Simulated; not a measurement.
Molecular dynamics of C3H3F2N (part 2 of 3)

The same run, continued: C3H3F2N; RKS PBE0-D4/STO-3G. It belongs to a series of runs on one base structure; here: dynamics from the highest image of the converged band.

Geometry of the input (Å):
```
N  0.2047  -1.5011  1.0123
C  0.9340  -0.4300  -0.0869
C  0.1961  0.5619  -0.4824
C  -0.4125  1.6216  -1.0016
F  -0.4911  2.8518  -0.4010
F  -1.0684  1.6386  -2.2054
H  -0.2456  -2.3213  0.5466
H  -0.3866  -1.1213  1.7907
H  1.3579  -1.3465  0.8106
```

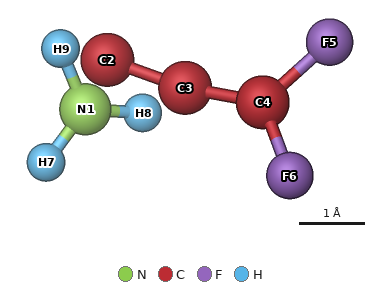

*The geometry at step 152 of the log (ball-and-stick view, seen at a tilt; atoms are numbered from 1 in the order of the input).*

What the program printed, continued
```
md step   104: t =    52.00 fs  T =   620.5 K  F+E_penalty+E_count = -9930.87004909 eV  E_kin = 0.561456 eV  conserved = -9930.30859321 eV  (29 SCF iters, 3 dispersion substeps)
md step   105: t =    52.50 fs  T =   646.1 K  F+E_penalty+E_count = -9930.89340298 eV  E_kin = 0.584624 eV  conserved = -9930.30877913 eV  (30 SCF iters, 3 dispersion substeps)
md step   106: t =    53.00 fs  T =   668.0 K  F+E_penalty+E_count = -9930.91332931 eV  E_kin = 0.604428 eV  conserved = -9930.30890164 eV  (29 SCF iters, 3 dispersion substeps)
md step   107: t =    53.50 fs  T =   684.2 K  F+E_penalty+E_count = -9930.92803484 eV  E_kin = 0.619059 eV  conserved = -9930.30897615 eV  (29 SCF iters, 3 dispersion substeps)
md step   108: t =    54.00 fs  T =   693.3 K  F+E_penalty+E_count = -9930.93633569 eV  E_kin = 0.627292 eV  conserved = -9930.30904408 eV  (27 SCF iters, 3 dispersion substeps)
md step   109: t =    54.50 fs  T =   693.9 K  F+E_penalty+E_count = -9930.93703516 eV  E_kin = 0.627898 eV  conserved = -9930.30913695 eV  (29 SCF iters, 3 dispersion substeps)
md step   110: t =    55.00 fs  T =   684.5 K  F+E_penalty+E_count = -9930.92860750 eV  E_kin = 0.619392 eV  conserved = -9930.30921548 eV  (29 SCF iters, 3 dispersion substeps)
md step   111: t =    55.50 fs  T =   663.7 K  F+E_penalty+E_count = -9930.90974781 eV  E_kin = 0.600536 eV  conserved = -9930.30921194 eV  (29 SCF iters, 3 dispersion substeps)
md step   112: t =    56.00 fs  T =   631.4 K  F+E_penalty+E_count = -9930.88038263 eV  E_kin = 0.571300 eV  conserved = -9930.30908221 eV  (29 SCF iters, 3 dispersion substeps)
md step   113: t =    56.50 fs  T =   589.7 K  F+E_penalty+E_count = -9930.84237682 eV  E_kin = 0.533544 eV  conserved = -9930.30883266 eV  (30 SCF iters, 3 dispersion substeps)
md step   114: t =    57.00 fs  T =   542.6 K  F+E_penalty+E_count = -9930.79949460 eV  E_kin = 0.490987 eV  conserved = -9930.30850741 eV  (29 SCF iters, 3 dispersion substeps)
md step   115: t =    57.50 fs  T =   495.8 K  F+E_penalty+E_count = -9930.75677787 eV  E_kin = 0.448622 eV  conserved = -9930.30815616 eV  (29 SCF iters, 3 dispersion substeps)
md step   116: t =    58.00 fs  T =   455.3 K  F+E_penalty+E_count = -9930.71976537 eV  E_kin = 0.411943 eV  conserved = -9930.30782233 eV  (29 SCF iters, 3 dispersion substeps)
md step   117: t =    58.50 fs  T =   426.9 K  F+E_penalty+E_count = -9930.69377916 eV  E_kin = 0.386236 eV  conserved = -9930.30754320 eV  (30 SCF iters, 3 dispersion substeps)
md step   118: t =    59.00 fs  T =   415.5 K  F+E_penalty+E_count = -9930.68329358 eV  E_kin = 0.375940 eV  conserved = -9930.30735385 eV  (30 SCF iters, 3 dispersion substeps)
md step   119: t =    59.50 fs  T =   424.5 K  F+E_penalty+E_count = -9930.69134539 eV  E_kin = 0.384060 eV  conserved = -9930.30728491 eV  (30 SCF iters, 3 dispersion substeps)
md step   120: t =    60.00 fs  T =   455.0 K  F+E_penalty+E_count = -9930.71902674 eV  E_kin = 0.411672 eV  conserved = -9930.30735477 eV  (29 SCF iters, 3 dispersion substeps)
md step   121: t =    60.50 fs  T =   505.8 K  F+E_penalty+E_count = -9930.76518132 eV  E_kin = 0.457620 eV  conserved = -9930.30756089 eV  (31 SCF iters, 3 dispersion substeps)
md step   122: t =    61.00 fs  T =   573.1 K  F+E_penalty+E_count = -9930.82643045 eV  E_kin = 0.518553 eV  conserved = -9930.30787782 eV  (31 SCF iters, 3 dispersion substeps)
md step   123: t =    61.50 fs  T =   651.3 K  F+E_penalty+E_count = -9930.89757538 eV  E_kin = 0.589317 eV  conserved = -9930.30825829 eV  (31 SCF iters, 3 dispersion substeps)
md step   124: t =    62.00 fs  T =   733.5 K  F+E_penalty+E_count = -9930.97232473 eV  E_kin = 0.663678 eV  conserved = -9930.30864701 eV  (30 SCF iters, 3 dispersion substeps)
md step   125: t =    62.50 fs  T =   812.5 K  F+E_penalty+E_count = -9931.04417505 eV  E_kin = 0.735182 eV  conserved = -9930.30899296 eV  (30 SCF iters, 3 dispersion substeps)
md step   126: t =    63.00 fs  T =   881.9 K  F+E_penalty+E_count = -9931.10725702 eV  E_kin = 0.798000 eV  conserved = -9930.30925739 eV  (30 SCF iters, 3 dispersion substeps)
md step   127: t =    63.50 fs  T =   936.8 K  F+E_penalty+E_count = -9931.15702143 eV  E_kin = 0.847607 eV  conserved = -9930.30941396 eV  (29 SCF iters, 3 dispersion substeps)
md step   128: t =    64.00 fs  T =   974.0 K  F+E_penalty+E_count = -9931.19073002 eV  E_kin = 0.881281 eV  conserved = -9930.30944938 eV  (29 SCF iters, 3 dispersion substeps)
md step   129: t =    64.50 fs  T =   992.8 K  F+E_penalty+E_count = -9931.20770805 eV  E_kin = 0.898339 eV  conserved = -9930.30936872 eV  (29 SCF iters, 3 dispersion substeps)
md step   130: t =    65.00 fs  T =   994.7 K  F+E_penalty+E_count = -9931.20924094 eV  E_kin = 0.900035 eV  conserved = -9930.30920561 eV  (29 SCF iters, 3 dispersion substeps)
md step   131: t =    65.50 fs  T =   982.5 K  F+E_penalty+E_count = -9931.19800439 eV  E_kin = 0.888991 eV  conserved = -9930.30901331 eV  (31 SCF iters, 3 dispersion substeps)
md step   132: t =    66.00 fs  T =   959.7 K  F+E_penalty+E_count = -9931.17717746 eV  E_kin = 0.868338 eV  conserved = -9930.30883920 eV  (30 SCF iters, 3 dispersion substeps)
md step   133: t =    66.50 fs  T =   929.4 K  F+E_penalty+E_count = -9931.14964211 eV  E_kin = 0.840941 eV  conserved = -9930.30870121 eV  (30 SCF iters, 3 dispersion substeps)
md step   134: t =    67.00 fs  T =   894.2 K  F+E_penalty+E_count = -9931.11763264 eV  E_kin = 0.809045 eV  conserved = -9930.30858736 eV  (30 SCF iters, 3 dispersion substeps)
md step   135: t =    67.50 fs  T =   855.8 K  F+E_penalty+E_count = -9931.08284793 eV  E_kin = 0.774369 eV  conserved = -9930.30847914 eV  (30 SCF iters, 3 dispersion substeps)
md step   136: t =    68.00 fs  T =   816.0 K  F+E_penalty+E_count = -9931.04670760 eV  E_kin = 0.738337 eV  conserved = -9930.30837110 eV  (31 SCF iters, 3 dispersion substeps)
md step   137: t =    68.50 fs  T =   776.0 K  F+E_penalty+E_count = -9931.01044065 eV  E_kin = 0.702165 eV  conserved = -9930.30827589 eV  (30 SCF iters, 3 dispersion substeps)
md step   138: t =    69.00 fs  T =   736.9 K  F+E_penalty+E_count = -9930.97493773 eV  E_kin = 0.666727 eV  conserved = -9930.30821048 eV  (31 SCF iters, 3 dispersion substeps)
md step   139: t =    69.50 fs  T =   698.9 K  F+E_penalty+E_count = -9930.94054920 eV  E_kin = 0.632370 eV  conserved = -9930.30817933 eV  (31 SCF iters, 3 dispersion substeps)
md step   140: t =    70.00 fs  T =   661.9 K  F+E_penalty+E_count = -9930.90707670 eV  E_kin = 0.598909 eV  conserved = -9930.30816786 eV  (29 SCF iters, 3 dispersion substeps)
md step   141: t =    70.50 fs  T =   625.4 K  F+E_penalty+E_count = -9930.87404263 eV  E_kin = 0.565887 eV  conserved = -9930.30815542 eV  (31 SCF iters, 3 dispersion substeps)
md step   142: t =    71.00 fs  T =   589.0 K  F+E_penalty+E_count = -9930.84105684 eV  E_kin = 0.532925 eV  conserved = -9930.30813150 eV  (31 SCF iters, 3 dispersion substeps)
md step   143: t =    71.50 fs  T =   552.5 K  F+E_penalty+E_count = -9930.80803469 eV  E_kin = 0.499935 eV  conserved = -9930.30809934 eV  (31 SCF iters, 3 dispersion substeps)
md step   144: t =    72.00 fs  T =   516.3 K  F+E_penalty+E_count = -9930.77520515 eV  E_kin = 0.467145 eV  conserved = -9930.30806030 eV  (31 SCF iters, 3 dispersion substeps)
md step   145: t =    72.50 fs  T =   480.9 K  F+E_penalty+E_count = -9930.74311221 eV  E_kin = 0.435112 eV  conserved = -9930.30799982 eV  (31 SCF iters, 3 dispersion substeps)
md step   146: t =    73.00 fs  T =   447.5 K  F+E_penalty+E_count = -9930.71277930 eV  E_kin = 0.404874 eV  conserved = -9930.30790530 eV  (31 SCF iters, 3 dispersion substeps)
md step   147: t =    73.50 fs  T =   417.7 K  F+E_penalty+E_count = -9930.68578538 eV  E_kin = 0.377982 eV  conserved = -9930.30780290 eV  (28 SCF iters, 3 dispersion substeps)
md step   148: t =    74.00 fs  T =   393.5 K  F+E_penalty+E_count = -9930.66377497 eV  E_kin = 0.356015 eV  conserved = -9930.30775950 eV  (31 SCF iters, 3 dispersion substeps)
md step   149: t =    74.50 fs  T =   375.3 K  F+E_penalty+E_count = -9930.64742482 eV  E_kin = 0.339595 eV  conserved = -9930.30783004 eV  (30 SCF iters, 3 dispersion substeps)
md step   150: t =    75.00 fs  T =   362.1 K  F+E_penalty+E_count = -9930.63565269 eV  E_kin = 0.327656 eV  conserved = -9930.30799639 eV  (31 SCF iters, 3 dispersion substeps)
md step   151: t =    75.50 fs  T =   351.2 K  F+E_penalty+E_count = -9930.62590606 eV  E_kin = 0.317735 eV  conserved = -9930.30817087 eV  (31 SCF iters, 3 dispersion substeps)
md step   152: t =    76.00 fs  T =   339.6 K  F+E_penalty+E_count = -9930.61548980 eV  E_kin = 0.307233 eV  conserved = -9930.30825681 eV  (32 SCF iters, 3 dispersion substeps)
md step   153: t =    76.50 fs  T =   325.9 K  F+E_penalty+E_count = -9930.60304575 eV  E_kin = 0.294836 eV  conserved = -9930.30820963 eV  (32 SCF iters, 3 dispersion substeps)
md step   154: t =    77.00 fs  T =   310.8 K  F+E_penalty+E_count = -9930.58926515 eV  E_kin = 0.281212 eV  conserved = -9930.30805358 eV  (32 SCF iters, 3 dispersion substeps)
md step   155: t =    77.50 fs  T =   297.0 K  F+E_penalty+E_count = -9930.57655228 eV  E_kin = 0.268696 eV  conserved = -9930.30785658 eV  (31 SCF iters, 3 dispersion substeps)
md step   156: t =    78.00 fs  T =   287.7 K  F+E_penalty+E_count = -9930.56798783 eV  E_kin = 0.260295 eV  conserved = -9930.30769321 eV  (31 SCF iters, 3 dispersion substeps)
md step   157: t =    78.50 fs  T =   285.7 K  F+E_penalty+E_count = -9930.56615486 eV  E_kin = 0.258539 eV  conserved = -9930.30761613 eV  (31 SCF iters, 3 dispersion substeps)
md step   158: t =    79.00 fs  T =   292.5 K  F+E_penalty+E_count = -9930.57227425 eV  E_kin = 0.264628 eV  conserved = -9930.30764603 eV  (30 SCF iters, 3 dispersion substeps)
md step   159: t =    79.50 fs  T =   307.4 K  F+E_penalty+E_count = -9930.58586479 eV  E_kin = 0.278098 eV  conserved = -9930.30776653 eV  (31 SCF iters, 3 dispersion substeps)
md step   160: t =    80.00 fs  T =   328.3 K  F+E_penalty+E_count = -9930.60500426 eV  E_kin = 0.297078 eV  conserved = -9930.30792620 eV  (31 SCF iters, 3 dispersion substeps)
md step   161: t =    80.50 fs  T =   352.7 K  F+E_penalty+E_count = -9930.62715831 eV  E_kin = 0.319110 eV  conserved = -9930.30804853 eV  (30 SCF iters, 3 dispersion substeps)
md step   162: t =    81.00 fs  T =   378.3 K  F+E_penalty+E_count = -9930.65039413 eV  E_kin = 0.342334 eV  conserved = -9930.30805967 eV  (30 SCF iters, 3 dispersion substeps)
md step   163: t =    81.50 fs  T =   405.2 K  F+E_penalty+E_count = -9930.67452626 eV  E_kin = 0.366593 eV  conserved = -9930.30793304 eV  (30 SCF iters, 3 dispersion substeps)
md step   164: t =    82.00 fs  T =   435.2 K  F+E_penalty+E_count = -9930.70151069 eV  E_kin = 0.393784 eV  conserved = -9930.30772662 eV  (30 SCF iters, 3 dispersion substeps)
md step   165: t =    82.50 fs  T =   471.9 K  F+E_penalty+E_count = -9930.73455518 eV  E_kin = 0.426983 eV  conserved = -9930.30757210 eV  (30 SCF iters, 3 dispersion substeps)
md step   166: t =    83.00 fs  T =   517.8 K  F+E_penalty+E_count = -9930.77615030 eV  E_kin = 0.468550 eV  conserved = -9930.30760019 eV  (26 SCF iters, 3 dispersion substeps)
md step   167: t =    83.50 fs  T =   572.8 K  F+E_penalty+E_count = -9930.82613795 eV  E_kin = 0.518289 eV  conserved = -9930.30784892 eV  (30 SCF iters, 3 dispersion substeps)
md step   168: t =    84.00 fs  T =   633.2 K  F+E_penalty+E_count = -9930.88114352 eV  E_kin = 0.572907 eV  conserved = -9930.30823686 eV  (30 SCF iters, 3 dispersion substeps)
md step   169: t =    84.50 fs  T =   693.1 K  F+E_penalty+E_count = -9930.93578265 eV  E_kin = 0.627161 eV  conserved = -9930.30862132 eV  (30 SCF iters, 3 dispersion substeps)
md step   170: t =    85.00 fs  T =   747.0 K  F+E_penalty+E_count = -9930.98478963 eV  E_kin = 0.675898 eV  conserved = -9930.30889137 eV  (30 SCF iters, 3 dispersion substeps)
md step   171: t =    85.50 fs  T =   791.0 K  F+E_penalty+E_count = -9931.02470605 eV  E_kin = 0.715686 eV  conserved = -9930.30901971 eV  (29 SCF iters, 3 dispersion substeps)
md step   172: t =    86.00 fs  T =   823.7 K  F+E_penalty+E_count = -9931.05432658 eV  E_kin = 0.745274 eV  conserved = -9930.30905216 eV  (30 SCF iters, 3 dispersion substeps)
md step   173: t =    86.50 fs  T =   845.4 K  F+E_penalty+E_count = -9931.07401550 eV  E_kin = 0.764953 eV  conserved = -9930.30906257 eV  (30 SCF iters, 3 dispersion substeps)
md step   174: t =    87.00 fs  T =   857.0 K  F+E_penalty+E_count = -9931.08454886 eV  E_kin = 0.775438 eV  conserved = -9930.30911106 eV  (30 SCF iters, 3 dispersion substeps)
md step   175: t =    87.50 fs  T =   858.6 K  F+E_penalty+E_count = -9931.08613100 eV  E_kin = 0.776911 eV  conserved = -9930.30922017 eV  (30 SCF iters, 3 dispersion substeps)
md step   176: t =    88.00 fs  T =   849.4 K  F+E_penalty+E_count = -9931.07795933 eV  E_kin = 0.768584 eV  conserved = -9930.30937513 eV  (30 SCF iters, 3 dispersion substeps)
md step   177: t =    88.50 fs  T =   827.6 K  F+E_penalty+E_count = -9931.05839877 eV  E_kin = 0.748867 eV  conserved = -9930.30953179 eV  (30 SCF iters, 3 dispersion substeps)
md step   178: t =    89.00 fs  T =   791.4 K  F+E_penalty+E_count = -9931.02566050 eV  E_kin = 0.716036 eV  conserved = -9930.30962435 eV  (30 SCF iters, 3 dispersion substeps)
md step   179: t =    89.50 fs  T =   739.6 K  F+E_penalty+E_count = -9930.97882341 eV  E_kin = 0.669241 eV  conserved = -9930.30958197 eV  (31 SCF iters, 3 dispersion substeps)
md step   180: t =    90.00 fs  T =   673.7 K  F+E_penalty+E_count = -9930.91895551 eV  E_kin = 0.609610 eV  conserved = -9930.30934598 eV  (30 SCF iters, 3 dispersion substeps)
md step   181: t =    90.50 fs  T =   598.1 K  F+E_penalty+E_count = -9930.85003092 eV  E_kin = 0.541135 eV  conserved = -9930.30889638 eV  (30 SCF iters, 3 dispersion substeps)
md step   182: t =    91.00 fs  T =   520.5 K  F+E_penalty+E_count = -9930.77923744 eV  E_kin = 0.470963 eV  conserved = -9930.30827486 eV  (30 SCF iters, 3 dispersion substeps)
md step   183: t =    91.50 fs  T =   451.7 K  F+E_penalty+E_count = -9930.71628738 eV  E_kin = 0.408684 eV  conserved = -9930.30760320 eV  (30 SCF iters, 3 dispersion substeps)
md step   184: t =    92.00 fs  T =   402.8 K  F+E_penalty+E_count = -9930.67153888 eV  E_kin = 0.364482 eV  conserved = -9930.30705660 eV  (26 SCF iters, 3 dispersion substeps)
md step   185: t =    92.50 fs  T =   382.9 K  F+E_penalty+E_count = -9930.65329769 eV  E_kin = 0.346490 eV  conserved = -9930.30680819 eV  (30 SCF iters, 3 dispersion substeps)
md step   186: t =    93.00 fs  T =   396.0 K  F+E_penalty+E_count = -9930.66522274 eV  E_kin = 0.358274 eV  conserved = -9930.30694857 eV  (30 SCF iters, 3 dispersion substeps)
md step   187: t =    93.50 fs  T =   439.4 K  F+E_penalty+E_count = -9930.70501452 eV  E_kin = 0.397576 eV  conserved = -9930.30743803 eV  (30 SCF iters, 3 dispersion substeps)
md step   188: t =    94.00 fs  T =   505.0 K  F+E_penalty+E_count = -9930.76508692 eV  E_kin = 0.456965 eV  conserved = -9930.30812147 eV  (30 SCF iters, 3 dispersion substeps)
md step   189: t =    94.50 fs  T =   581.5 K  F+E_penalty+E_count = -9930.83497126 eV  E_kin = 0.526172 eV  conserved = -9930.30879907 eV  (30 SCF iters, 3 dispersion substeps)
md step   190: t =    95.00 fs  T =   657.7 K  F+E_penalty+E_count = -9930.90437533 eV  E_kin = 0.595066 eV  conserved = -9930.30930904 eV  (30 SCF iters, 3 dispersion substeps)
md step   191: t =    95.50 fs  T =   725.1 K  F+E_penalty+E_count = -9930.96564188 eV  E_kin = 0.656062 eV  conserved = -9930.30958013 eV  (30 SCF iters, 3 dispersion substeps)
md step   192: t =    96.00 fs  T =   779.4 K  F+E_penalty+E_count = -9931.01482061 eV  E_kin = 0.705188 eV  conserved = -9930.30963223 eV  (30 SCF iters, 3 dispersion substeps)
md step   193: t =    96.50 fs  T =   819.8 K  F+E_penalty+E_count = -9931.05132143 eV  E_kin = 0.741777 eV  conserved = -9930.30954414 eV  (31 SCF iters, 3 dispersion substeps)
md step   194: t =    97.00 fs  T =   848.0 K  F+E_penalty+E_count = -9931.07667048 eV  E_kin = 0.767265 eV  conserved = -9930.30940553 eV  (30 SCF iters, 3 dispersion substeps)
md step   195: t =    97.50 fs  T =   866.2 K  F+E_penalty+E_count = -9931.09307863 eV  E_kin = 0.783794 eV  conserved = -9930.30928454 eV  (30 SCF iters, 3 dispersion substeps)
md step   196: t =    98.00 fs  T =   876.5 K  F+E_penalty+E_count = -9931.10233378 eV  E_kin = 0.793116 eV  conserved = -9930.30921728 eV  (30 SCF iters, 3 dispersion substeps)
md step   197: t =    98.50 fs  T =   879.7 K  F+E_penalty+E_count = -9931.10520452 eV  E_kin = 0.795992 eV  conserved = -9930.30921228 eV  (30 SCF iters, 3 dispersion substeps)
md step   198: t =    99.00 fs  T =   875.4 K  F+E_penalty+E_count = -9931.10131112 eV  E_kin = 0.792057 eV  conserved = -9930.30925445 eV  (30 SCF iters, 3 dispersion substeps)
md step   199: t =    99.50 fs  T =   862.1 K  F+E_penalty+E_count = -9931.08938616 eV  E_kin = 0.780077 eV  conserved = -9930.30930964 eV  (30 SCF iters, 3 dispersion substeps)
these checks for a lower state are left out or cut short: starts, cluster_reference, orbital_swaps, neighbouring_geometries, increment
502 factors; integrals over basis functions are off by at most 3.8e-5 eV
mean field -9930.94921751 eV, -364.9556523045 hartree, gradient 1.7e-5 eV, S^2 0.000000; 0 other end points of the search recorded, 0 dependent functions left out
the calculation of the forces begins
reference -9930.94923183 eV, -364.9556528305 hartree; 23, 23 occupied and 10, 10 virtual orbitals, 502 factors
502 factors; integrals over basis functions are off by at most 3.8e-5 eV
mean field evaluation 1600: about -9930.9992 eV, gradient 2.3e-1 eV
mean field -9930.94921751 eV, -364.9556523045 hartree, gradient 1.7e-5 eV, S^2 0.000000; 1 other end points of the search recorded, 0 dependent functions left out
the calculation of the forces begins
reference -9930.94923183 eV, -364.9556528305 hartree; 23, 23 occupied and 10, 10 virtual orbitals, 502 factors
md step   200: t =   100.00 fs  T =   838.4 K  F+E_penalty+E_count = -9931.06788410 eV  E_kin = 0.758562 eV  conserved = -9930.30932165 eV  (26 SCF iters, 3 dispersion substeps)
```

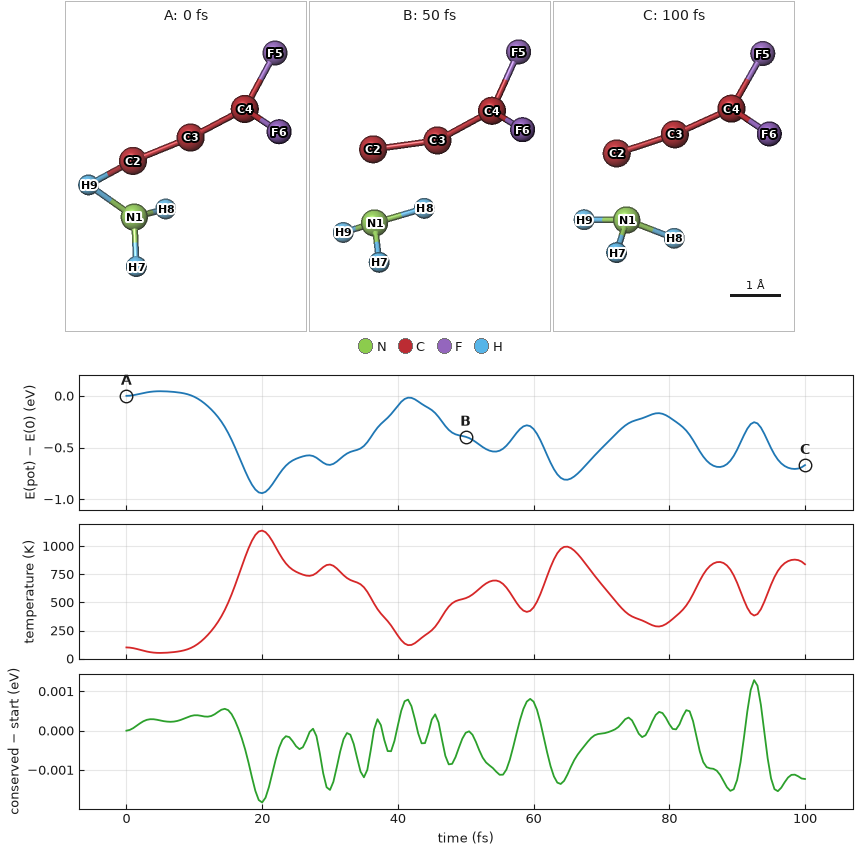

*Frames of the molecular dynamics (ball-and-stick, seen at a tilt) above the curves, on which the letters mark them.*

The trajectory kept here has 201 frames over 100 fs. The temperature starts at 100 K, ranges from 51 to 1138 K and averages 622 K over the second half. The potential energy ends 0.669 eV below its first value. The conserved quantity stays within 0.0031 eV. After an unweighted best fit of the last frame on the first, the root-mean-square displacement is 0.44 Å, and H9 has moved furthest (0.95 Å).

```
Total energy: -9931.06789842 eV, -364.9600137473 hartree
Atom 0 at     0.137644    -1.495449     1.039624 Å, force    -0.814887     0.429975    -1.833176 eV/Å
Atom 1 at     1.085536    -0.347634    -0.082237 Å, force     1.073207     0.322030    -0.114172 eV/Å
Atom 2 at     0.303183     0.583378    -0.567012 Å, force    -0.633151    -0.402033     0.737811 eV/Å
Atom 3 at    -0.389364     1.615802    -1.036515 Å, force     0.415594    -0.185220     1.119623 eV/Å
Atom 4 at    -0.458879     2.848058    -0.438784 Å, force     0.167770     0.179699     0.005328 eV/Å
Atom 5 at    -1.190403     1.610294    -2.118819 Å, force    -0.582817    -0.009382    -1.174889 eV/Å
Atom 6 at     0.083039    -2.109158     0.183784 Å, force     0.175122    -0.500378     0.643905 eV/Å
Atom 7 at    -0.906456    -1.374315     1.303870 Å, force     1.449226    -0.221550     0.841960 eV/Å
Atom 8 at     0.815750    -1.949183     1.730018 Å, force    -1.250063     0.386859    -0.226390 eV/Å
Dipole moment:    -0.493578    -0.760702     0.509307 e Å
```

Run time: the PBE0-D4/STO-3G dynamics run behind this (9 atoms in its input) needed 5.7 min on one thread of Arm Neoverse V1, with a peak memory of 0.093 GiB. Launch command: `dft run input.yaml --threads 1 --pin off --max-ram 2048MiB --backend cpu --events-out ev --progress --plain --runs-dir out`. The host was shared, so the time is rough. The program was a development build.
